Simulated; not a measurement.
Geometry relaxation, with input and output: C3H11AlO (charge −1) (part 1 of 2)

The run: geometry relaxation of C3H11AlO, charge −1, multiplicity 2. Method and program: wB97X-V/def2-SVP, UKS.

The geometry comes from this level: PBE0-D4/def2-TZVP.

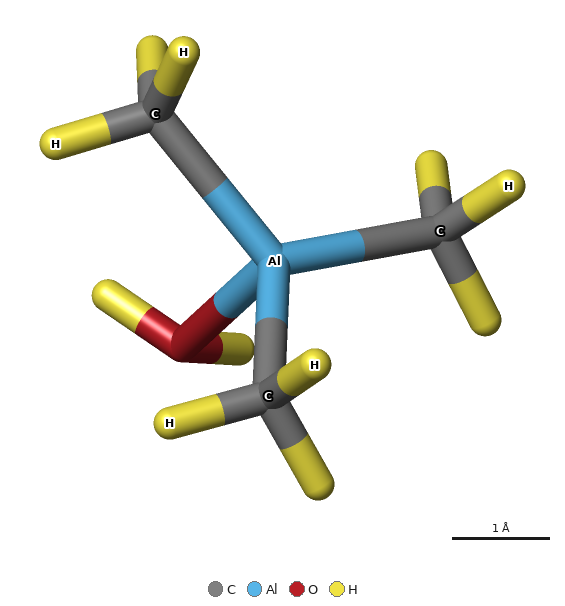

Figure 1. The input geometry (stick view, seen at a tilt). Sticks mark near contacts. Bond lengths as drawn: Al–C 1.97 to 1.98 Å, Al–O 2.06 Å, C–H 1.10 Å and H–O 0.96 Å.

### Input
```yaml
basis:
  gaussian: {orbitals: def2-SVP}
crystal:
  periodic: [false, false, false]
  atoms:
    - {symbol: C, position_ang: [-0.637980, 0.723110, -1.712710]}
    - {symbol: Al, position_ang: [0.085580, -0.140530, -0.085580]}
    - {symbol: C, position_ang: [1.698930, 0.654370, 0.740480]}
    - {symbol: C, position_ang: [-0.210750, -2.071140, 0.142530]}
    - {symbol: O, position_ang: [-1.268240, 0.678630, 1.227590]}
    - {symbol: H, position_ang: [-0.585750, 1.818080, -1.686750]}
    - {symbol: H, position_ang: [-0.069050, 0.414640, -2.597260]}
    - {symbol: H, position_ang: [-1.679210, 0.445600, -1.917720]}
    - {symbol: H, position_ang: [1.843550, 0.343900, 1.782560]}
    - {symbol: H, position_ang: [1.707300, 1.750610, 0.717030]}
    - {symbol: H, position_ang: [2.601530, 0.334090, 0.207600]}
    - {symbol: H, position_ang: [-0.016600, -2.405220, 1.167190]}
    - {symbol: H, position_ang: [0.454110, -2.651670, -0.507280]}
    - {symbol: H, position_ang: [-1.233710, -2.369370, -0.110180]}
    - {symbol: H, position_ang: [-0.808840, 1.221910, 1.877580]}
    - {symbol: H, position_ang: [-1.880870, 1.252980, 0.754900]}
total_charge: -1
magnetization: {spin_polarized: true, initial_magnetization: 1}
hamiltonian: {xc: {name: wB97X-V}}
relax: {}
```

Run as:
```bash
dft run molecule.yaml --threads 8 --pin off --max-ram 17400MiB --events-out events.jsonl --progress --plain --runs-dir runs
```

### Log
```
The last accepted step is kept in runs//last_step.txt (removed where the run ends without a failure and the disk answers)
Functional definition: wB97X-V
  name "wB97X-V"
  parameter omega = 0.3/bohr
  parameter cx = 0.167
  parameter cx1 = 0.603
  parameter cx2 = 1.194
  parameter css0 = 0.556
  parameter css1 = -0.257
  parameter cos0 = 1.219
  parameter cos1 = -1.850
  parameter b = 6.0
  parameter c = 0.01
  exchange = spin_sum(e_x_unif_sr(omega)*poly(b97_u_x, 1 - cx, cx1, cx2)) + cx*exact_x_sr(omega) + exact_x_lr(omega)
  correlation = spin_sum(e_c_pw_same_spin*poly(b97_u_same, css0, css1))
      + integral(e_c_pw_opposite_spin*poly(b97_u_opposite, cos0, cos1)) + vv10(b, c)
1397 factors; integrals over basis functions are off by at most 4.1e-4 eV
465 factors; integrals over basis functions are off by at most 3.5e-7 eV
mean field evaluation 1: about -11919.2978 eV, gradient 3.1e1 eV
mean field evaluation 2: about -11922.2048 eV, gradient 2.2e1 eV
mean field evaluation 4: about -11924.6153 eV, gradient 1.3e0 eV
mean field evaluation 8: about -11924.7679 eV, gradient 1.9e-1 eV
mean field evaluation 16: about -11924.7725 eV, gradient 2.5e-3 eV
mean field -11924.77254581 eV, -438.2273081574 hartree, gradient 4.5e-5 eV, S^2 0.751065; 2 other end points of the search recorded, 0 dependent functions left out
the calculation of the forces begins
reference -11924.77254532 eV, -438.2273081393 hartree; 26, 25 occupied and 103, 104 virtual orbitals, 1397 factors
relax step   1: F+E_penalty+E_count = -11924.77254581 eV  Δ(F+E_penalty+E_count) = +0.000e0 eV  max|allowed force component| = 3.927e0 eV/Å  Δτ_max = 0.0000 Å  (47 SCF iters, accepted)
these checks for a lower state are left out or cut short: starts, cluster_reference, orbital_swaps, neighbouring_geometries, increment
1397 factors; integrals over basis functions are off by at most 4.3e-4 eV
465 factors; integrals over basis functions are off by at most 3.7e-7 eV
mean field evaluation 32: about -11925.2680 eV, gradient 4.9e-3 eV
mean field -11925.26796182 eV, -438.2455143600 hartree, gradient 2.5e-5 eV, S^2 0.751278; 0 other end points of the search recorded, 0 dependent functions left out
[... from here on the field's lines of each further geometry are left out, up to the last ...]
relax step   2: F+E_penalty+E_count = -11925.26796182 eV  Δ(F+E_penalty+E_count) = -4.954e-1 eV  max|allowed force component| = 1.882e0 eV/Å  Δτ_max = 0.1964 Å  (35 SCF iters, accepted)
relax step   3: F+E_penalty+E_count = -11925.36708779 eV  Δ(F+E_penalty+E_count) = -9.913e-2 eV  max|allowed force component| = 4.739e-1 eV/Å  Δτ_max = 0.1745 Å  (38 SCF iters, accepted)
relax step   4: F+E_penalty+E_count = -11925.39747913 eV  Δ(F+E_penalty+E_count) = -3.039e-2 eV  max|allowed force component| = 4.296e-1 eV/Å  Δτ_max = 0.2000 Å  (37 SCF iters, accepted)
relax step   5: F+E_penalty+E_count = -11925.43053709 eV  Δ(F+E_penalty+E_count) = -3.306e-2 eV  max|allowed force component| = 4.570e-1 eV/Å  Δτ_max = 0.2000 Å  (38 SCF iters, accepted)
relax step   6: F+E_penalty+E_count = -11925.48679588 eV  Δ(F+E_penalty+E_count) = -5.626e-2 eV  max|allowed force component| = 1.015e0 eV/Å  Δτ_max = 0.1909 Å  (38 SCF iters, accepted)
relax step   7: F+E_penalty+E_count = -11925.61596206 eV  Δ(F+E_penalty+E_count) = -1.292e-1 eV  max|allowed force component| = 1.462e0 eV/Å  Δτ_max = 0.0986 Å  (35 SCF iters, accepted)
relax step   8: F+E_penalty+E_count = -11925.84934275 eV  Δ(F+E_penalty+E_count) = -2.334e-1 eV  max|allowed force component| = 1.467e0 eV/Å  Δτ_max = 0.1891 Å  (34 SCF iters, accepted)
relax step   9: F+E_penalty+E_count = -11925.99926158 eV  Δ(F+E_penalty+E_count) = -1.499e-1 eV  max|allowed force component| = 7.407e-1 eV/Å  Δτ_max = 0.2000 Å  (34 SCF iters, accepted)
relax step  10: F+E_penalty+E_count = -11926.08486615 eV  Δ(F+E_penalty+E_count) = -8.560e-2 eV  max|allowed force component| = 9.112e-1 eV/Å  Δτ_max = 0.1989 Å  (33 SCF iters, accepted)
relax step  11: F+E_penalty+E_count = -11926.13436883 eV  Δ(F+E_penalty+E_count) = -4.950e-2 eV  max|allowed force component| = 1.082e-1 eV/Å  Δτ_max = 0.1999 Å  (33 SCF iters, accepted)
relax step  12: F+E_penalty+E_count = -11926.14479293 eV  Δ(F+E_penalty+E_count) = -1.042e-2 eV  max|allowed force component| = 1.921e-1 eV/Å  Δτ_max = 0.1994 Å  (34 SCF iters, accepted)
relax step  13: F+E_penalty+E_count = -11926.14933079 eV  Δ(F+E_penalty+E_count) = -4.538e-3 eV  max|allowed force component| = 6.690e-2 eV/Å  Δτ_max = 0.2000 Å  (34 SCF iters, accepted)
relax step  14: F+E_penalty+E_count = -11926.14934261 eV  Δ(F+E_penalty+E_count) = -1.181e-5 eV  max|allowed force component| = 2.430e-1 eV/Å  Δτ_max = 0.1509 Å  (30 SCF iters, accepted)
relax step  15: F+E_penalty+E_count = -11926.15107452 eV  Δ(F+E_penalty+E_count) = -1.732e-3 eV  max|allowed force component| = 4.248e-2 eV/Å  Δτ_max = 0.0392 Å  (29 SCF iters, accepted)
relax step  16: F+E_penalty+E_count = -11926.15183248 eV  Δ(F+E_penalty+E_count) = -7.580e-4 eV  max|allowed force component| = 1.353e-2 eV/Å  Δτ_max = 0.0588 Å  (30 SCF iters, accepted)
relax step  17: F+E_penalty+E_count = -11926.15217358 eV  Δ(F+E_penalty+E_count) = -3.411e-4 eV  max|allowed force component| = 1.389e-2 eV/Å  Δτ_max = 0.1673 Å  (31 SCF iters, accepted)
relax step  18: F+E_penalty+E_count = -11926.15225468 eV  Δ(F+E_penalty+E_count) = -8.111e-5 eV  max|allowed force component| = 7.948e-3 eV/Å  Δτ_max = 0.0516 Å  (28 SCF iters, accepted)
relax step  19: F+E_penalty+E_count = -11926.15228829 eV  Δ(F+E_penalty+E_count) = -3.361e-5 eV  max|allowed force component| = 1.360e-2 eV/Å  Δτ_max = 0.0156 Å  (28 SCF iters, accepted)
relax step  20: F+E_penalty+E_count = -11926.15233368 eV  Δ(F+E_penalty+E_count) = -4.539e-5 eV  max|allowed force component| = 2.702e-2 eV/Å  Δτ_max = 0.0401 Å  (29 SCF iters, accepted)
relax step  21: F+E_penalty+E_count = -11926.15235961 eV  Δ(F+E_penalty+E_count) = -2.593e-5 eV  max|allowed force component| = 1.606e-2 eV/Å  Δτ_max = 0.0185 Å  (28 SCF iters, accepted)
relax step  22: F+E_penalty+E_count = -11926.15239042 eV  Δ(F+E_penalty+E_count) = -3.081e-5 eV  max|allowed force component| = 1.047e-2 eV/Å  Δτ_max = 0.0179 Å  (27 SCF iters, accepted)
relax step  23: F+E_penalty+E_count = -11926.15241594 eV  Δ(F+E_penalty+E_count) = -2.552e-5 eV  max|allowed force component| = 9.611e-3 eV/Å  Δτ_max = 0.0252 Å  (27 SCF iters, accepted)
the calculation of the forces begins
reference -11926.15242127 eV, -438.2780176451 hartree; 26, 25 occupied and 103, 104 virtual orbitals, 1398 factors
relax step  24: F+E_penalty+E_count = -11926.15242292 eV  Δ(F+E_penalty+E_count) = -6.979e-6 eV  max|allowed force component| = 9.946e-3 eV/Å  Δτ_max = 0.0125 Å  (28 SCF iters, accepted)
1398 factors; integrals over basis functions are off by at most 4.6e-4 eV
465 factors; integrals over basis functions are off by at most 1.4e-6 eV
mean field evaluation 192: about -11926.1524 eV, gradient 6.1e-5 eV
```

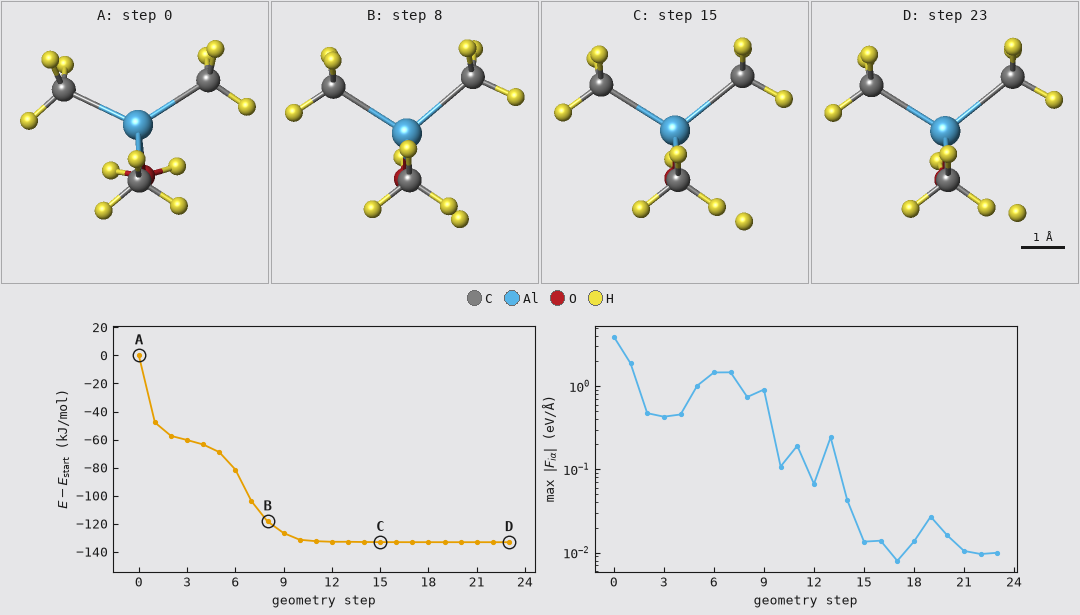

Figure 2. Frames of the relaxation (ball-and-stick view, seen at an oblique angle) above the curves, on which the letters mark them (the first geometry is step 0 here and step 1 in the log).

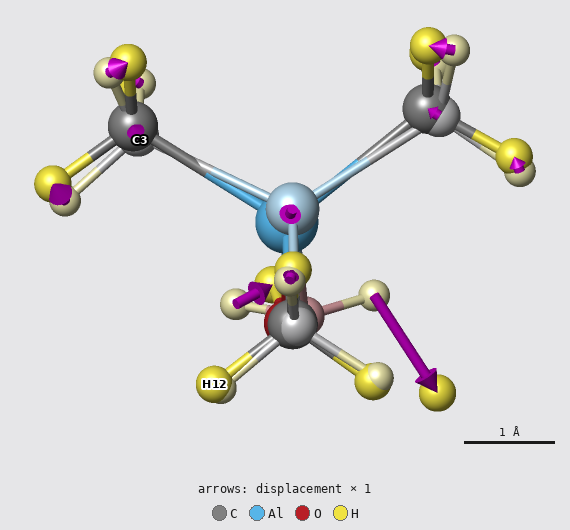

Figure 3. Start (faint) and end (solid) with the displacements as pink arrows, at true length (ball-and-stick view, seen at an oblique angle). The two geometries are laid on each other by the best rigid fit. After 23 geometry steps the energy has fallen by 133.1 kJ/mol. Largest force component: 3.9 eV/Å at the start, 0.0099 eV/Å at the end. The atom that moves furthest after the best rigid fit is H16 (1.34 Å). By element the largest moves are H 1.34 Å, Al 0.30 Å, O 0.21 Å, C 0.20 Å. Among the contacts that change: O5–H16 0.964 → 2.020 Å, Al2–O5 2.056 → 1.817 Å, Al2–C3 1.979 → 2.032 Å, Al2–C4 1.966 → 2.017 Å. Bonds break: O5–H16 (0.96 → 2.02 Å). Among the angles that change: C1–Al2–O5 96.3° → 110.7°, C3–Al2–O5 96.3° → 108.5°, C1–Al2–C3 117.8° → 109.1°. (Atoms are counted from 1 in the order of the input.)

```
mean field -11926.15242292 eV, -438.2780177057 hartree, gradient 2.5e-5 eV, S^2 0.753118; 1 other end points of the search recorded, 0 dependent functions left out
the calculation of the forces begins
reference -11926.15242127 eV, -438.2780176451 hartree; 26, 25 occupied and 103, 104 virtual orbitals, 1398 factors
Total energy: -11926.15242127 eV, -438.2780176451 hartree
Atom 0 at    -0.520337     0.762591    -1.667795 Å, force    -0.000628    -0.002001     0.000281 eV/Å
Atom 1 at    -0.036610     0.004825     0.150079 Å, force     0.002240     0.001097     0.001773 eV/Å
Atom 2 at     1.853505     0.577604     0.629587 Å, force    -0.000452     0.000072     0.000392 eV/Å
Atom 3 at    -0.177595    -2.007112     0.169103 Å, force     0.000136    -0.000032    -0.001473 eV/Å
Atom 4 at    -1.169640     0.624440     1.427861 Å, force    -0.000777     0.009895     0.001542 eV/Å
Atom 5 at    -0.476870     1.870790    -1.700675 Å, force     0.000210     0.000058     0.000508 eV/Å
Atom 6 at     0.164362     0.400711    -2.462384 Å, force    -0.000215     0.000111     0.000127 eV/Å
Atom 7 at    -1.545791     0.478221    -1.978272 Å, force    -0.000334     0.000471    -0.000743 eV/Å
Atom 8 at     2.180639     0.161859     1.604140 Å, force     0.000059    -0.000200    -0.000311 eV/Å
Atom 9 at     1.981800     1.678093     0.695994 Å, force    -0.000092    -0.000283    -0.000197 eV/Å
Atom 10 at     2.588318     0.227212    -0.124384 Å, force     0.000295     0.000347     0.000128 eV/Å
Atom 11 at     0.115323    -2.427594     1.151878 Å, force    -0.000151     0.001183    -0.000531 eV/Å
Atom 12 at     0.479802    -2.481566    -0.587920 Å, force    -0.000547    -0.000408     0.000361 eV/Å
Atom 13 at    -1.206706    -2.363113    -0.036582 Å, force     0.000056    -0.000450     0.000096 eV/Å
Atom 14 at    -1.085156     1.568068     1.600292 Å, force    -0.000955    -0.009946    -0.002205 eV/Å
Atom 15 at    -3.145043     0.924961     1.129058 Å, force     0.001155     0.000084     0.000252 eV/Å
Dipole moment:     0.304914     0.169246    -0.073085 e Å
```

### Trajectory as extended XYZ (Å, eV, eV/Å), 14 of the 24 frames kept, from step=1 to step=24
```
16
Properties=species:S:1:pos:R:3:forces:R:3 step=1 energy=-11924.77255
C    -0.6380    0.7231   -1.7127    0.4592  -0.3363  -0.4069
Al    0.0856   -0.1405   -0.0856   -1.5216   1.2693   1.4844
C     1.6989    0.6544    0.7405    0.4190  -0.3361  -0.4478
C    -0.2107   -2.0711    0.1425    0.2942  -0.1366  -0.2842
O    -1.2682    0.6786    1.2276    0.7560  -3.9267  -0.8255
H    -0.5857    1.8181   -1.6867   -0.0489   0.2774   0.2076
H    -0.0691    0.4146   -2.5973    0.3010  -0.1367  -0.6832
H    -1.6792    0.4456   -1.9177   -0.3144  -0.0334   0.0935
H     1.8436    0.3439    1.7826   -0.1106  -0.0386   0.3076
H     1.7073    1.7506    0.7170   -0.2012   0.2826   0.0467
H     2.6015    0.3341    0.2076    0.6935  -0.1493  -0.2716
H    -0.0166   -2.4052    1.1672    0.0606  -0.0322   0.3635
H     0.4541   -2.6517   -0.5073    0.2896  -0.4086  -0.2873
H    -1.2337   -2.3694   -0.1102   -0.3607  -0.0195  -0.0787
H    -0.8088    1.2219    1.8776    1.0963   1.8197   1.9150
H    -1.8809    1.2530    0.7549   -1.8121   1.9051  -1.1331
16
Properties=species:S:1:pos:R:3:forces:R:3 step=3 energy=-11925.36709
C    -0.5583    0.7186   -1.7607    0.0566  -0.0323   0.0383
Al   -0.0390   -0.0286    0.0420   -0.0063  -0.0238  -0.0332
C     1.7601    0.6411    0.6667   -0.0309  -0.0377  -0.0512
C    -0.2296   -2.0282    0.1581    0.0309   0.0500  -0.0284
O    -1.3517    0.5845    1.3340    0.2097  -0.4739  -0.1226
H    -0.5235    1.8247   -1.7390    0.0063   0.0266  -0.0364
H     0.0763    0.3858   -2.6113    0.0020  -0.0076   0.0745
H    -1.6020    0.4479   -2.0091   -0.0354  -0.0035  -0.0503
H     1.9490    0.3338    1.7127    0.0550  -0.0095   0.0396
H     1.7770    1.7477    0.6629    0.0389   0.0288  -0.0057
H     2.6288    0.2963    0.0633   -0.0841  -0.0045   0.0025
H    -0.0411   -2.3718    1.1929    0.0094  -0.0480   0.0302
H     0.4461   -2.6037   -0.5043    0.0414  -0.0133  -0.0405
H    -1.2646   -2.3296   -0.0924   -0.0275  -0.0484  -0.0102
H    -0.9267    1.2463    2.0081    0.0673   0.3250   0.2905
H    -2.1007    1.1352    0.8760   -0.3334   0.2722  -0.0973
```

Cost: the run behind this (16 atoms in its input) needed 1.9 min (wall time) on 8 threads of Arm Neoverse V2. The host was shared with other jobs. The program was a development build.
